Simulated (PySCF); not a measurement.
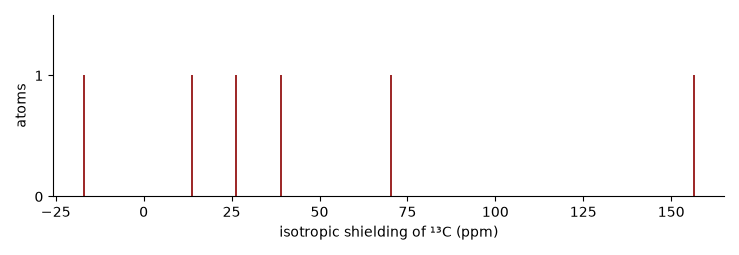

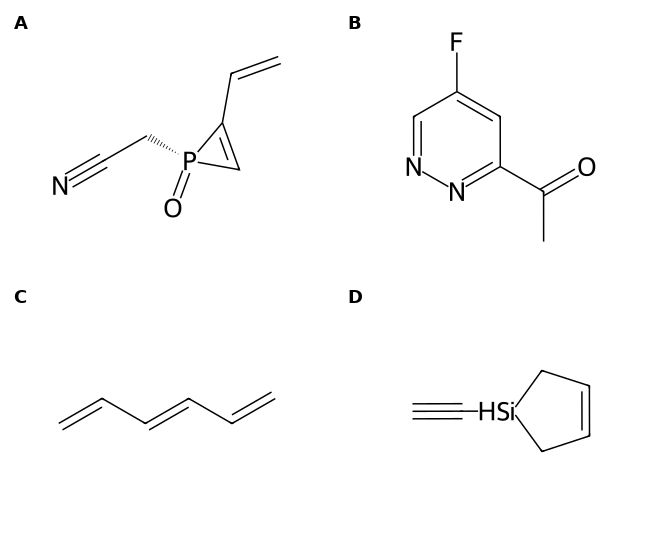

The sticks are computed shieldings of one of the molecules, for one fixed geometry (GFN2-xTB) with near-equal lines merged to their mean. Low shielding means a high chemical shift. Method: GIAO PBE0/pcSseg-1 NMR shielding, non-relativistic, gas phase (PySCF 2.14.0).

> Match the spectrum to a structure.

B, `CC(=O)c1cc(F)cnn1`. Its 6 C atoms give lines at −17.1, 13.9, 26.3, 38.9, 70.3, 156.4 ppm.

The geometry is semi-empirical. Around P, Si such bond lengths and angles can be off by a tenth of an ångström or more and by several degrees, and values that hang on the shape move with them.

Time and hardware: 4 timed runs behind this (PBE0/pcSseg-1 NMR shielding; inputs of 14 to 15 atoms) took 41 s to 2 min of wall time each, on one thread (processor not recorded).
